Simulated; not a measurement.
# Sr2Hf (built on the sites of a database entry of HfBe2), mode at q = (0, -0.5, -0.5) of 26.3i cm⁻¹, pattern of space group no. 71: energy from the parent against largest atomic shift, fitted and tested on a withheld row

System: Sr2Hf (built on the sites of a database entry of HfBe2), mode at q = (0, -0.5, -0.5) of 26.3i cm⁻¹, pattern of space group no. 71, 2 Hf and 4 Sr in the cell. Cell as run: a = 5.887, b = 6.626, c = 6.755 Å, angles 60.6, 64.2, 90.0°, 6 atoms. From the study “Sr2Hf (built on the sites of a database entry of HfBe2): following an unstable mode”.

Method: DFT PBEsol, scalar-relativistic, plane waves, PAW. Settings shared by all rows: cutoff 420 eV, Methfessel-Paxton occupations, smearing width 0.2 eV. Each path keeps the symmetry of its pattern, so a lower phase may lie along a pattern not tried. An optical mode within 15 cm⁻¹ of zero is at the mercy of small errors in the force constants, and even its sign is uncertain. Spin-orbit coupling is left out, which can matter for the heavy elements here. A phonon run warned that its eigensolver left some bands unconverged in a pass. The starting cell was built on a prototype and not taken from a measurement, so the phase need not exist.

Computed values, one withheld:

```csv
largest atomic shift (Å),energy from the parent (meV/atom)
0,0.00
0.04,-0.15
0.08,-0.57
0.14,-1.34
0.22,?
0.32,10.46
```

**Question.** Fit the rows given and predict the energy from the parent at largest atomic shift = 0.22 Å.

**Law.** Measured from the parent, where it is zero, the energy is expanded in even powers of the amplitude, as for a mode whose two signs are alike. In symbols, E = c2 u² + c4 u⁴ + c6 u⁶, with energy from the parent in meV/atom.

**Fit.** Least squares on 4 rows gives c2 = -98.1498, c4 = 1415.79 and c6 = 5275.88.

```csv
largest atomic shift (Å),computed,fit,computed − fit
0.04,-0.15,-0.153,0.003
0.08,-0.57,-0.569,-0.001
0.14,-1.34,-1.340,0.000
0.32,10.46,10.460,0.000
```

The quadratic term is negative, so the parent is unstable along this mode; the fit's minimum lies at u = 0.172 Å, 1.53 meV/atom down.

**Prediction.** At largest atomic shift = 0.22 Å the law predicts -0.836 meV/atom. The computed value is -0.89 meV/atom, 0.054 below the prediction. The row lies between fitted rows, so this is an interpolation.

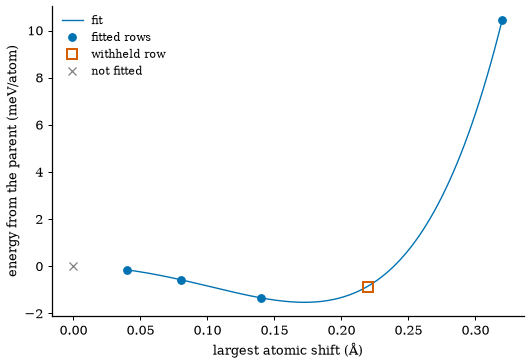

The rows, the fitted law and the withheld row.

Wall times in the study that this comes from, which may hold more runs than are used here (PBEsol, Sr2Hf, cutoff 420 eV), all on 8 threads of Intel Xeon Platinum 8488C (Sapphire Rapids), shared host:

| run | atoms | k-mesh | q-mesh | runs | wall time |
| --- | --- | --- | --- | --- | --- |
| SCF | 3 | 6×6×4 | – | 1 | 1.6 s |
| cell relaxation | 3 | 12×12×10 | – | 1 | 20 s |
| cell relaxation | 3 | 9×9×12 | – | 1 | 3.8 s |
| cell relaxation | 3 | 10×10×12 | – | 1 | 5.2 s |
| DFPT phonons | 3 | 10×10×12 | – | 1 | 27 s |
| DFPT phonons | 3 | 10×10×12 | 2×2×4 | 1 | 3.2 min |
| SCF | 6 | 8×8×8 | – | 12 | 5.1 to 7.2 s each |
| cell relaxation | 6 | 8×8×8 | – | 2 | 11 to 37 s each |
| DFPT phonons | 6 | 8×8×8 | – | 1 | 2.3 min |

[Logs are printed without paths, hosts, clocks, repeated set-up lines and the standing remarks that a program may print on its own settings, such as how far it seeks lower states.]

[Hosts, paths, dates, database ids (printed as entryN), source tags and the programs' standing remarks are cut or masked in the printed files.]
